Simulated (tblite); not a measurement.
# Geometry relaxation of C$_{2}$H$_{9}$GaN$_{2}$ (part 1 of 2)

C$_{2}$H$_{9}$GaN$_{2}$, SMILES C[NH][GaH][NH]C, computed with GFN2-xTB geometry optimisation, gas phase (tblite 0.8.0).

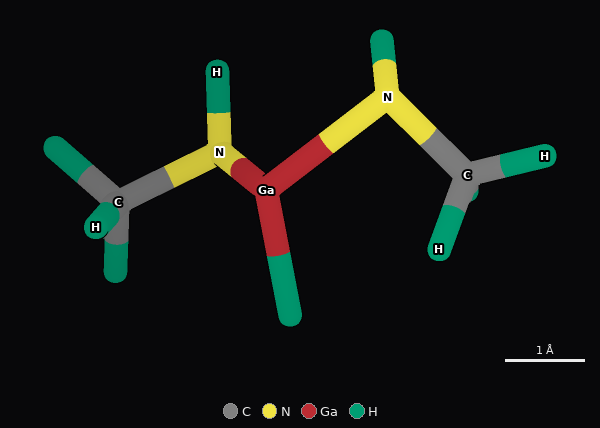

**Figure 1.** The input geometry (stick view, seen at an oblique angle). Sticks mark near contacts. Bond lengths as drawn: C–H 1.10 to 1.12 Å, C–N 1.45 Å, Ga–H 1.68 Å, Ga–N 1.99 to 2.05 Å and H–N 1.03 to 1.04 Å.

### Input
```
{"job": {"kind": "relax", "xc": "GFN2-xTB", "basis": "xTB"}, "charge": 0, "multiplicity": 1}
C      2.344400    -0.702300    -0.107400
N      1.165900    -0.309900     0.647100
Ga     0.077600     0.380300    -0.951500
N     -1.392800     1.448300    -0.146200
C     -2.381100     0.383500    -0.219800
H      2.453300    -1.799600    -0.112400
H      2.329300    -0.338900    -1.153900
H      3.268300    -0.294800     0.366700
H      1.268100     0.586300     1.150500
H     -0.261200    -1.189000    -1.457800
H     -1.065500     1.576200     0.831100
H     -2.131600    -0.414400     0.502200
H     -3.418500     0.751100    -0.141400
H     -2.256800    -0.077300    -1.234200
```

The first line tells a small driver script what to run in tblite; the rest is the geometry in Å.

Run on 1 CPU thread, shared host.

Launch command:
```bash
OMP_NUM_THREADS=1 python <driver script> task.json out
```

### The program's output
```
step      E/eV     max force
  0    -430.49569    2.210
  1    -430.69750    1.856
  2    -431.00512    1.799
  3    -431.12855    1.696
  4    -431.31230    0.894
  5    -431.40204    1.170
  6    -431.49143    0.952
  7    -431.58620    1.215
  8    -431.66567    1.120
  9    -431.74123    0.773
 10    -431.82218    0.634
 11    -431.89331    0.862
 12    -431.96469    0.918
 13    -432.01710    0.908
 14    -432.06535    0.600
 15    -432.09825    0.425
 16    -432.13764    0.618
 17    -432.15696    0.619
 18    -432.18312    0.426
 19    -432.19587    0.242
 20    -432.20295    0.196
 21    -432.20770    0.238
 22    -432.21251    0.261
 23    -432.21666    0.194
 24    -432.22017    0.203
 25    -432.22382    0.229
 26    -432.22926    0.271
 27    -432.23765    0.330
 28    -432.24921    0.275
 29    -432.25781    0.241
 30    -432.26639    0.225
 31    -432.27523    0.274
 32    -432.28597    0.283
 33    -432.29446    0.269
 34    -432.30184    0.226
 35    -432.31100    0.260
 36    -432.32073    0.299
 37    -432.32901    0.239
 38    -432.33741    0.239
 39    -432.34580    0.201
 40    -432.35129    0.196
 41    -432.35703    0.152
 42    -432.36126    0.168
 43    -432.36428    0.130
 44    -432.36757    0.125
 45    -432.37087    0.171
 46    -432.37305    0.190
 47    -432.37559    0.127
 48    -432.37796    0.122
 49    -432.38014    0.111
 50    -432.38226    0.131
 51    -432.38465    0.144
 52    -432.38694    0.119
 53    -432.38887    0.105
 54    -432.39007    0.094
 55    -432.39150    0.195
 56    -432.39326    0.130
 57    -432.39582    0.079
 58    -432.39703    0.095
 59    -432.39893    0.118
 60    -432.40060    0.110
 61    -432.40264    0.109
 62    -432.40458    0.091
 63    -432.40635    0.109
 64    -432.40791    0.097
 65    -432.40933    0.090
 66    -432.41059    0.098
 67    -432.41189    0.095
 68    -432.41356    0.097
 69    -432.41564    0.085
 70    -432.41705    0.091
 71    -432.41840    0.112
 72    -432.41978    0.132
 73    -432.42158    0.151
 74    -432.42363    0.150
 75    -432.42548    0.118
 76    -432.42703    0.132
 77    -432.42846    0.137
 78    -432.43035    0.107
 79    -432.43238    0.107
 80    -432.43376    0.092
 81    -432.43435    0.087
 82    -432.43493    0.068
 83    -432.43545    0.059
 84    -432.43613    0.046
 85    -432.43643    0.033
 86    -432.43659    0.024
 87    -432.43667    0.024
 88    -432.43678    0.030
 89    -432.43693    0.037
 90    -432.43713    0.052
 91    -432.43731    0.035
 92    -432.43746    0.046
 93    -432.43762    0.037
 94    -432.43790    0.056
 95    -432.43817    0.075
 96    -432.43850    0.072
 97    -432.43868    0.041
 98    -432.43875    0.015
 99    -432.43878    0.016
100    -432.43881    0.018
101    -432.43884    0.024
102    -432.43890    0.026
103    -432.43901    0.033
104    -432.43918    0.042
105    -432.43946    0.058
106    -432.43982    0.064
107    -432.44016    0.051
108    -432.44036    0.028
109    -432.44045    0.019
110    -432.44052    0.022
111    -432.44057    0.015
112    -432.44060    0.011
113    -432.44062    0.010
```

### Trajectory as extended XYZ (Å, eV, eV/Å), 34 of the 114 frames kept, from step=0 to step=113
```
14
Properties=species:S:1:pos:R:3:forces:R:3 step=0 energy=-430.49569
C     2.3444   -0.7023   -0.1074    1.7090   0.0790   0.5000
N     1.1659   -0.3099    0.6471   -1.3240   1.3940  -1.0900
Ga    0.0776    0.3803   -0.9515   -0.3520  -1.0610   1.7660
N    -1.3928    1.4483   -0.1462    0.4370   0.3170  -0.1750
C    -2.3811    0.3835   -0.2198    0.0810  -0.5600  -0.3830
H     2.4533   -1.7996   -0.1124   -0.2430   0.3470  -0.0130
H     2.3293   -0.3389   -1.1539    0.3500  -0.4460  -0.0210
H     3.2683   -0.2948    0.3667   -0.3420  -0.2570  -0.2840
H     1.2681    0.5863    1.1505    0.7110  -0.5950   0.1980
H    -0.2612   -1.1890   -1.4578    0.0650   0.6960  -0.6040
H    -1.0655    1.5762    0.8311   -0.3840  -0.0240  -0.5090
H    -2.1316   -0.4144    0.5022   -0.5870   0.0870  -0.1230
H    -3.4185    0.7511   -0.1414    0.4380  -0.0560   0.2420
H    -2.2568   -0.0773   -1.2342   -0.5590   0.0780   0.4970
14
Properties=species:S:1:pos:R:3:forces:R:3 step=3 energy=-431.12855
C     2.4004   -0.6965   -0.0955   -0.9550   0.2070  -0.2530
N     1.1148   -0.2087    0.5419    1.6910  -0.0720   0.1030
Ga    0.0336    0.2887   -0.8072   -0.9310  -0.1780  -0.2360
N    -1.3656    1.4523   -0.1806   -0.0450  -0.5160  -0.3000
C    -2.3752    0.3675   -0.2343   -0.0710   0.4120   0.1900
H     2.4355   -1.7785   -0.1063   -0.0630  -0.2270   0.2860
H     2.3708   -0.3817   -1.1465    0.4900  -0.1900  -0.1330
H     3.2782   -0.2973    0.3692    0.3730   0.1780   0.3430
H     1.3288    0.5440    1.1818    0.2610  -0.0930   0.5060
H    -0.2541   -1.1208   -1.5138    0.0650   0.5110  -0.3900
H    -1.0970    1.5794    0.7997   -0.1690   0.2350  -0.0400
H    -2.1807   -0.4155    0.4981   -0.1650  -0.2030   0.1520
H    -3.3843    0.7494   -0.1185   -0.1700   0.2390   0.2000
H    -2.3058   -0.0827   -1.2152   -0.3140  -0.3030  -0.4280
14
Properties=species:S:1:pos:R:3:forces:R:3 step=7 energy=-431.58620
C     2.4573   -0.6866   -0.1141    0.1770  -0.1330  -0.0110
N     1.2797   -0.0503    0.4632   -0.1990   0.2140   0.1800
Ga   -0.1219    0.1348   -0.6670    1.2030   0.1720   0.0240
N    -1.3669    1.3870   -0.2385   -0.4710  -0.1030   0.1270
C    -2.4318    0.3573   -0.2423   -0.5180  -0.0530   0.1630
H     2.3999   -1.7782   -0.0262    0.1690   0.0410   0.1740
H     2.5265   -0.4650   -1.1896    0.1220   0.0000   0.1220
H     3.3263   -0.2988    0.4008    0.4400  -0.1840  -0.1210
H     1.4703    0.4626    1.3224    0.0400  -0.2430  -0.2670
H    -0.2369   -0.9570   -1.6926   -0.0130  -0.2530  -0.4170
H    -1.1782    1.6501    0.7310   -0.1840   0.2700  -0.0410
H    -2.2805   -0.4428    0.5081   -0.1610   0.0120  -0.0910
H    -3.3959    0.8156   -0.0479   -0.3270   0.1210  -0.0430
H    -2.4485   -0.1291   -1.2344   -0.2790   0.1390   0.2010
14
Properties=species:S:1:pos:R:3:forces:R:3 step=10 energy=-431.82218
C     2.5354   -0.6994   -0.1163   -0.2620   0.1810   0.2860
N     1.3868    0.0360    0.4585    0.2550  -0.1870  -0.5500
Ga   -0.0490    0.0990   -0.6386   -0.1240   0.4650  -0.2540
N    -1.4345    1.3136   -0.2416    0.4510  -0.3480  -0.0890
C    -2.5529    0.3421   -0.2240    0.1860   0.3160   0.1780
H     2.4090   -1.7754    0.0555    0.2520   0.0460  -0.1230
H     2.6384   -0.5077   -1.2053   -0.1470  -0.1250   0.5080
H     3.4145   -0.3375    0.3939    0.5570  -0.1340  -0.0600
H     1.5614    0.3969    1.3890   -0.0180  -0.1430  -0.1730
H    -0.2267   -0.8961   -1.8531    0.1620   0.1880   0.2930
H    -1.2599    1.7397    0.6779   -0.3690  -0.1510  -0.2230
H    -2.3661   -0.4596    0.5049   -0.5060  -0.0410   0.1170
H    -3.4761    0.8816   -0.0120   -0.1730  -0.2360  -0.0550
H    -2.5808   -0.1337   -1.2161   -0.2650   0.1690   0.1440
14
Properties=species:S:1:pos:R:3:forces:R:3 step=14 energy=-432.06535
C     2.6280   -0.7021   -0.0670    0.5560  -0.1940  -0.1170
N     1.5228    0.1137    0.3941    0.0060   0.1470  -0.0370
Ga    0.0208    0.1548   -0.6719   -0.0160  -0.0970  -0.0540
N    -1.4400    1.1938   -0.2352   -0.3820  -0.1090   0.0000
C    -2.6509    0.3609   -0.1854   -0.1390  -0.3760  -0.1670
H     2.4744   -1.7675    0.1178    0.0920  -0.1790   0.1370
H     2.7165   -0.5714   -1.1385    0.0560  -0.0610  -0.4470
H     3.5931   -0.4080    0.3684   -0.2240   0.0420   0.0750
H     1.6260    0.2953    1.3847   -0.3440   0.0540   0.0030
H    -0.1763   -0.8013   -1.9431    0.2160   0.3120   0.3860
H    -1.4080    1.7972    0.5734    0.0950   0.1910   0.1910
H    -2.5606   -0.4737    0.5284   -0.2240   0.1610   0.1280
H    -3.5793    0.9085    0.0138    0.3240   0.1920   0.0800
H    -2.7672   -0.1006   -1.1667   -0.0170  -0.0820  -0.1790
14
Properties=species:S:1:pos:R:3:forces:R:3 step=17 energy=-432.15696
C     2.7023   -0.7204   -0.0707   -0.4420   0.0590  -0.1970
N     1.6073    0.1669    0.3624   -0.0150  -0.2190  -0.1820
Ga    0.0243    0.1538   -0.6689    0.3350   0.1810   0.4880
N    -1.4762    1.1413   -0.2227    0.0100  -0.0510   0.0690
C    -2.7058    0.3359   -0.1878   -0.1200   0.1110   0.0890
H     2.5095   -1.7779    0.1615    0.1200   0.0970   0.0260
H     2.7688   -0.6157   -1.1572    0.1470  -0.1370  -0.0070
H     3.6490   -0.4260    0.3752    0.0780   0.0930   0.0540
H     1.6195    0.2532    1.3782   -0.2230   0.0080  -0.2050
H    -0.1282   -0.7105   -1.9472    0.1140   0.0050  -0.0090
H    -1.4633    1.8274    0.5285    0.0090  -0.1210  -0.0370
H    -2.6729   -0.4684    0.5565   -0.0430  -0.0860   0.0270
H    -3.5807    0.9453    0.0379    0.0010   0.1960  -0.0610
H    -2.8543   -0.1053   -1.1728    0.0310  -0.1370  -0.0550
14
Properties=species:S:1:pos:R:3:forces:R:3 step=21 energy=-432.20770
C     2.7231   -0.7254   -0.0832    0.1000  -0.0300   0.0260
N     1.6382    0.1660    0.3261   -0.0550  -0.0060   0.0510
Ga    0.0560    0.1879   -0.6249   -0.0950  -0.1160  -0.1850
N    -1.4862    1.0965   -0.2029   -0.0400  -0.0270   0.1130
C    -2.7434    0.3318   -0.1812   -0.0310   0.0350   0.0180
H     2.5501   -1.7745    0.1842   -0.0130  -0.0170   0.0070
H     2.8115   -0.6605   -1.1694    0.0650  -0.0560  -0.0130
H     3.6734   -0.4247    0.3714   -0.0690   0.1100  -0.0750
H     1.5775    0.2320    1.3376    0.0630   0.0030   0.0400
H    -0.0753   -0.6565   -1.9294    0.0850   0.0450   0.0100
H    -1.4955    1.8239    0.5046    0.0030  -0.0360   0.0540
H    -2.7509   -0.4699    0.5728   -0.0210   0.0490  -0.0600
H    -3.5837    0.9929    0.0348   -0.0230   0.0520  -0.1170
H    -2.8955   -0.1200   -1.1674    0.0310  -0.0050   0.1310
14
Properties=species:S:1:pos:R:3:forces:R:3 step=24 energy=-432.22017
C     2.7320   -0.7283   -0.0862   -0.0560   0.0180  -0.0060
N     1.6393    0.1617    0.3214   -0.0680  -0.0660  -0.0960
Ga    0.0501    0.1804   -0.6277    0.0310  -0.0440  -0.0310
N    -1.4889    1.0764   -0.1820   -0.0110  -0.0050   0.0190
C    -2.7594    0.3413   -0.1736   -0.0220  -0.0330  -0.0140
H     2.5594   -1.7736    0.1933    0.0450  -0.0180   0.0370
H     2.8394   -0.6850   -1.1728   -0.0730   0.0090   0.0040
H     3.6720   -0.4033    0.3592    0.0820   0.0710   0.0460
H     1.5804    0.2256    1.3331    0.0740   0.0020   0.0320
H    -0.0468   -0.6367   -1.9357    0.0350  -0.0210  -0.1010
H    -1.5045    1.8162    0.5077    0.0530   0.0460   0.1330
H    -2.7761   -0.4659    0.5684   -0.1210   0.0710   0.1470
H    -3.5946    1.0195    0.0142    0.0310  -0.0330  -0.0450
H    -2.9030   -0.1285   -1.1464    0.0000   0.0010  -0.1260
14
Properties=species:S:1:pos:R:3:forces:R:3 step=27 energy=-432.23765
C     2.7425   -0.7302   -0.0889    0.0610   0.0540   0.0300
N     1.6226    0.1347    0.3065    0.0780  -0.1210   0.0030
Ga    0.0451    0.1651   -0.6486   -0.1010   0.1710   0.2630
N    -1.4951    1.0493   -0.1370    0.1560  -0.0680  -0.1160
C    -2.7841    0.3467   -0.1673    0.1110  -0.0190  -0.0390
H     2.5876   -1.7751    0.2131    0.1540   0.0940   0.0600
H     2.8587   -0.7183   -1.1768   -0.1410   0.0590   0.0310
H     3.6787   -0.3552    0.3464   -0.1430  -0.1030  -0.0270
H     1.5944    0.2186    1.3197   -0.0060   0.0430  -0.0650
H     0.0070   -0.6141   -1.9599   -0.0390  -0.0900  -0.2650
H    -1.5032    1.8048    0.5403    0.0360  -0.1100   0.0500
H    -2.8434   -0.4395    0.5950   -0.1570   0.0700   0.1000
H    -3.6030    1.0513   -0.0314   -0.0660   0.0160   0.0150
H    -2.9086   -0.1386   -1.1383    0.0590   0.0050  -0.0400
14
Properties=species:S:1:pos:R:3:forces:R:3 step=31 energy=-432.27523
C     2.7472   -0.7283   -0.0949   -0.0430  -0.0720  -0.0340
N     1.5727    0.0446    0.2910   -0.0260   0.1040   0.0770
Ga    0.0233    0.1563   -0.6647    0.1120  -0.1770  -0.1770
N    -1.4830    1.0105   -0.0757   -0.1160   0.0300  -0.0280
C    -2.7955    0.3609   -0.1622   -0.0950   0.1000   0.0020
H     2.6721   -1.7635    0.2493    0.1500  -0.0890   0.0740
H     2.8346   -0.7478   -1.1817   -0.0550   0.0330  -0.0710
H     3.6468   -0.2753    0.3198    0.1410   0.0120  -0.0170
H     1.6010    0.2371    1.2837   -0.0610   0.0620   0.1210
H     0.0826   -0.6081   -2.0230   -0.1480   0.1510   0.0770
H    -1.4675    1.7388    0.6338    0.0080  -0.1710  -0.0130
H    -2.9645   -0.3642    0.6493    0.0030   0.0530  -0.1250
H    -3.6066    1.0955   -0.1270    0.0920   0.0440  -0.0190
H    -2.8639   -0.1569   -1.1248    0.0400  -0.0810   0.1340
14
Properties=species:S:1:pos:R:3:forces:R:3 step=34 energy=-432.30184
C     2.7584   -0.7369   -0.0995   -0.0580   0.0850   0.0830
N     1.5511   -0.0120    0.2959   -0.0320   0.0020   0.0210
Ga    0.0222    0.1380   -0.6943    0.0620  -0.0810   0.0570
N    -1.4857    0.9675   -0.0413    0.0260  -0.0310  -0.0760
C    -2.8223    0.3864   -0.1570    0.0250  -0.0580  -0.0570
H     2.7740   -1.7614    0.2949   -0.0270   0.0250  -0.0890
H     2.8110   -0.7691   -1.1936   -0.0210  -0.0810   0.1440
H     3.6396   -0.2234    0.2861    0.1520   0.0730  -0.1100
H     1.5909    0.2593    1.2721   -0.0090  -0.0390   0.0110
H     0.1164   -0.5737   -2.0712   -0.1680   0.1230   0.0470
H    -1.4467    1.6570    0.6995    0.0700  -0.0140   0.1000
H    -3.0714   -0.2951    0.6670    0.0460   0.0250   0.0290
H    -3.6055    1.1488   -0.2024    0.1060   0.0850  -0.0700
H    -2.8327   -0.1860   -1.0835   -0.1730  -0.1140  -0.0900
14
Properties=species:S:1:pos:R:3:forces:R:3 step=38 energy=-432.33741
C     2.7780   -0.7270   -0.0841    0.1730   0.0080  -0.0180
N     1.5624   -0.0112    0.3040    0.1640  -0.1080   0.1370
Ga    0.0210    0.0752   -0.6739   -0.0110   0.1000   0.0760
N    -1.4859    0.9294   -0.0501    0.0170  -0.0480   0.1500
C    -2.8428    0.3917   -0.1732    0.0050  -0.0150   0.0100
H     2.8470   -1.7490    0.3224   -0.1410   0.1810   0.0500
H     2.7971   -0.8084   -1.1745   -0.0190  -0.0010   0.0120
H     3.6804   -0.1870    0.2352   -0.1600   0.0160  -0.0760
H     1.5867    0.2548    1.2857   -0.0060  -0.0870  -0.0840
H     0.0762   -0.4770   -2.1091   -0.0710  -0.0320  -0.0220
H    -1.4295    1.5740    0.7380    0.0310  -0.1490  -0.0900
H    -3.1497   -0.2371    0.6756    0.1060   0.0950   0.0290
H    -3.5646    1.2119   -0.2578    0.0090  -0.1070  -0.1470
H    -2.8768   -0.2407   -1.0653   -0.0960   0.1470  -0.0280
14
Properties=species:S:1:pos:R:3:forces:R:3 step=41 energy=-432.35703
C     2.7902   -0.7201   -0.0823   -0.0810  -0.0170  -0.0740
N     1.5511   -0.0653    0.3199   -0.0570   0.0750  -0.0390
Ga    0.0227    0.0617   -0.6738    0.0420   0.0220  -0.0800
N    -1.4768    0.8934   -0.0212   -0.0210  -0.0860   0.0110
C    -2.8484    0.4033   -0.1778   -0.0080   0.0460  -0.0080
H     2.8870   -1.7221    0.3476    0.0450  -0.0100   0.1090
H     2.7712   -0.8291   -1.1667    0.0430  -0.0320  -0.1200
H     3.6689   -0.1327    0.1914    0.0150   0.0590   0.0100
H     1.5824    0.2566    1.2796    0.0260  -0.0680   0.0950
H     0.0632   -0.4522   -2.1372   -0.0440  -0.0060   0.1210
H    -1.3964    1.4958    0.7929   -0.0440  -0.0250   0.0160
H    -3.1893   -0.1748    0.6945    0.0160   0.0960  -0.1090
H    -3.5460    1.2372   -0.3404    0.0970  -0.1140   0.0240
H    -2.8803   -0.2522   -1.0536   -0.0300   0.0620   0.0440
14
Properties=species:S:1:pos:R:3:forces:R:3 step=45 energy=-432.37087
C     2.8134   -0.7155   -0.0904    0.0170   0.0280   0.0320
N     1.5580   -0.0862    0.3167    0.0550   0.0370   0.0220
Ga    0.0335    0.0481   -0.6758   -0.0390   0.0400  -0.0030
N    -1.4767    0.8125    0.0164   -0.0330   0.0220   0.0700
C    -2.8711    0.4198   -0.1854   -0.0010  -0.0400  -0.0180
H     2.9637   -1.6855    0.4086    0.0130   0.1560  -0.0660
H     2.7785   -0.8867   -1.1731    0.0090  -0.0060   0.1320
H     3.6761   -0.0708    0.1322   -0.1340  -0.0890  -0.0580
H     1.5816    0.2223    1.2854    0.0420  -0.1070  -0.0670
H     0.0530   -0.3824   -2.1497    0.0030  -0.0870  -0.0290
H    -1.3935    1.4013    0.8400   -0.0150   0.0040   0.0160
H    -3.2807   -0.0859    0.6974   -0.0220   0.0230  -0.0400
H    -3.5085    1.2786   -0.4218    0.0620   0.0650   0.0630
H    -2.9280   -0.2701   -1.0275    0.0430  -0.0470  -0.0530
14
Properties=species:S:1:pos:R:3:forces:R:3 step=48 energy=-432.37796
C     2.8161   -0.7103   -0.0947    0.0140   0.0160   0.0270
N     1.5576   -0.0899    0.3088    0.0430   0.0030   0.0150
Ga    0.0318    0.0508   -0.6795   -0.0290   0.0130  -0.0060
N    -1.4787    0.7833    0.0422   -0.0570   0.0210   0.0590
C    -2.8781    0.4222   -0.1890   -0.0410   0.0520  -0.0050
H     2.9894   -1.6592    0.4279   -0.0090   0.0240  -0.0190
H     2.7877   -0.9108   -1.1686   -0.0380  -0.0040   0.0130
H     3.6640   -0.0498    0.1101    0.0270   0.0290  -0.0370
H     1.5926    0.1946    1.2826   -0.0420  -0.0370  -0.0070
H     0.0602   -0.3762   -2.1565   -0.0110  -0.0710  -0.0050
H    -1.3967    1.3774    0.8632   -0.0230  -0.0310  -0.0280
H    -3.3188   -0.0535    0.6971    0.0080  -0.0170  -0.1050
H    -3.4912    1.2978   -0.4434    0.1130  -0.0150   0.0430
H    -2.9365   -0.2768   -1.0273    0.0450   0.0180   0.0540
14
Properties=species:S:1:pos:R:3:forces:R:3 step=51 energy=-432.38465
C     2.8161   -0.6975   -0.0988    0.0790   0.0090  -0.0400
N     1.5447   -0.1171    0.3110   -0.0120  -0.0130  -0.0470
Ga    0.0277    0.0531   -0.6866    0.0120  -0.0380   0.0240
N    -1.4763    0.7374    0.0837    0.0100  -0.0430  -0.0260
C    -2.8796    0.4396   -0.2001    0.0570   0.0040   0.0500
H     3.0441   -1.6134    0.4578   -0.0210  -0.0180  -0.0080
H     2.7692   -0.9438   -1.1614   -0.0220  -0.0160  -0.0230
H     3.6408    0.0049    0.0542    0.0550   0.0440  -0.0270
H     1.5857    0.1621    1.2827   -0.0860   0.0360   0.1100
H     0.0454   -0.3781   -2.1617   -0.0060  -0.0570  -0.0120
H    -1.3846    1.2983    0.9224   -0.0470   0.0700   0.0660
H    -3.3705    0.0102    0.6796   -0.0420  -0.0400  -0.0390
H    -3.4378    1.3347   -0.4992    0.0490  -0.0110  -0.0130
H    -2.9257   -0.2910   -1.0107   -0.0260   0.0730  -0.0140
```

The GFN2-xTB geometry optimisation behind this (14 atoms in its input) took 0.93 s of wall time on one thread of Arm Neoverse N1, with a peak memory of 0.18 GiB. The machine was shared, so the time is rough.
